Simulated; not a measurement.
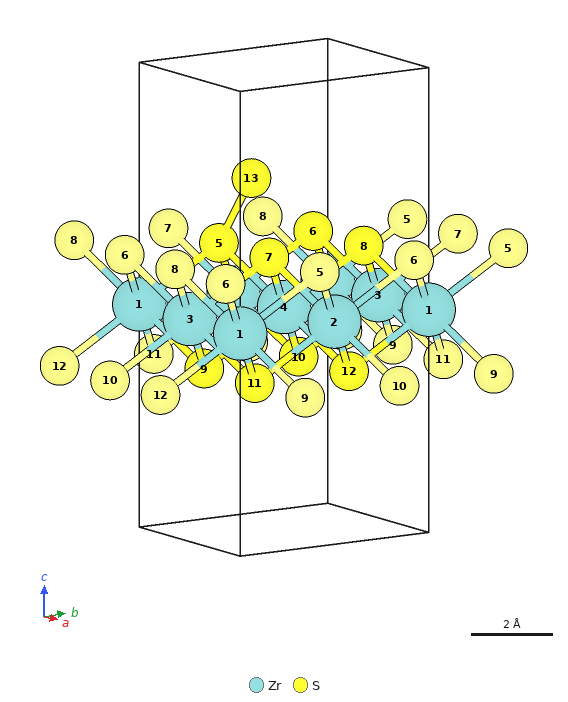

**Figure 1.** The structure (ball-and-stick view of the cell of the calculation, with the vacuum cut short, seen slightly off an axis; neighbours outside the cell are drawn fainter; atoms are numbered from 1 in the order of the input). Near neighbours in the crystal (not all of them lie inside the picture): Zr has 6 S at 2.56 Å; S has 1 S at 1.99 Å and 3 Zr at 2.56 Å; S has 3 Zr at 2.56 Å; S has 1 S at 1.99 Å.

# Single-point calculation of Zr4S9 (part 1 of 3)

System: Zr4S9 (slab, 13 atoms in the cell).
Method: DFT, PBE, dispersion d3bj, plane waves, PAW, PAW set soft_1, spin-polarised.

Figures and captions count atoms from 1; the log counts them from 0 in places.

## The input
```yaml
crystal:
  lattice:
    - [7.2984880659, -1.0e-10, 0.0]
    - [-3.6492440329, 6.3206760743, 0.0]
    - [0.0, 0.0, 18.4173087235]
  atoms:
    - { symbol: Zr, position: [0.0, 0.0, 0.296387189] }
    - { symbol: Zr, position: [0.0, 0.5, 0.296387189] }
    - { symbol: Zr, position: [0.5, 0.0, 0.296387189] }
    - { symbol: Zr, position: [0.5, 0.5, 0.296387189] }
    - { symbol: S, position: [0.1666666667, 0.3333333334, 0.3755873796] }
    - { symbol: S, position: [0.1666666667, 0.8333333334, 0.3755873796] }
    - { symbol: S, position: [0.6666666667, 0.3333333334, 0.3755873796] }
    - { symbol: S, position: [0.6666666667, 0.8333333334, 0.3755873796] }
    - { symbol: S, position: [0.3333333333, 0.1666666667, 0.2171869984] }
    - { symbol: S, position: [0.3333333333, 0.6666666666, 0.2171869984] }
    - { symbol: S, position: [0.8333333333, 0.1666666667, 0.2171869984] }
    - { symbol: S, position: [0.8333333333, 0.6666666667, 0.2171869984] }
    - { symbol: S, position: [0.3333333333, 0.4166666666, 0.4674047561], spin: 2.0 }
  symmetry: { detect: false }
basis:
  ecutwfc: "22.0 Ry"
kpoints:
  mp_grid: { grid: [6, 6, 1] }
hamiltonian:
  xc: pbe
  pseudopotentials: { kind: paw, paw: { folder: soft_1 } }
  dispersion: d3bj
scf:
  occupations: { method: gaussian, width: 0.05 }
  lower_state_search: "off"
output:
  forces: true
  eigenvalues: true
magnetization:
  spin_polarized: true
efield:
  axis: 3
  dipole_correction: true
  ramp_width: 0.04
```

Hardware: 4 threads of Intel Xeon (Granite Rapids), 32 GiB of memory available, shared host.

Run as:
```bash
dft run input.yaml --threads 4 --pin off --max-ram 12288MiB --backend cpu --events-out ev --progress --plain --runs-dir out
```

## Output
```
Warning: basis.ecutwfc = 299.325248705868 eV is below the records' recommended 420 eV, and the density's cutoff is lower with it unless basis.ecutrho_ratio is high enough to keep the records' density cutoff: compare with a run at a higher cutoff
Engine: dft, x86_64-unknown-linux-gnu
Pseudopotentials: kind: paw
Pseudopotential: Zr, paw, valence charge 12, recommended cutoff 420 eV (normal), [file]
Pseudopotential: S, paw, valence charge 6, recommended cutoff 420 eV (normal), [file]
Functional definition: PBE
  parameter kappa = 0.804
  parameter beta = 0.06672455060314922
  exchange = pbe_x(kappa = kappa, mu = beta*pi^2/3)
  correlation = pbe_c(beta = beta)
Crystal: 13 atoms, lattice volume = 849.616 Å³
Basis set: ecut = 299.325248705868 eV, 10005 PW (Γ), exchange–correlation on 90×90×216 points (8 copies of the dense FFT grid, shifted against one another)
Bands: 65, of which v1, the nominal top of the filled ones, is band 51 counted from 1 (50 counted from 0)
Symmetry: 1 space group operations
k-points: 20 of 36 (time reversal used)
Non-local potential: Zr, projectors of the file, l = 0: 3, l = 1: 2, l = 2: 2, l = 3: 1
Non-local potential: S, projectors of the file, l = 0: 2, l = 1: 2, l = 2: 1
PAW form: soft (Blöchl's): semilocal exchange-correlation on the pseudo side does not see the compensation charge
PAW one-centre angular grid: Zr, 590 points (default); XC on 64 Gauss nodes
PAW one-centre angular grid: S, 110 points (default); XC on 64 Gauss nodes
Initial density: superposition of atomic densities (neutral atoms: chi_scale 0, normalization atom)
Starting moments: Σ|m| = 2 μB on 1 of 13 sites
Initial wavefunctions: pseudopotential atomic-orbital guess
Functional: x = pbe(κ = 0.804, μ = 0.2195149727645171), c = pbe(β = 0.06672455060314922)
```

Run time: the run behind this (13 atoms in its input) took 33 s (wall time) on 4 threads of Intel Xeon 6975P-C (Granite Rapids). The machine was shared with other jobs. The program was a development build.
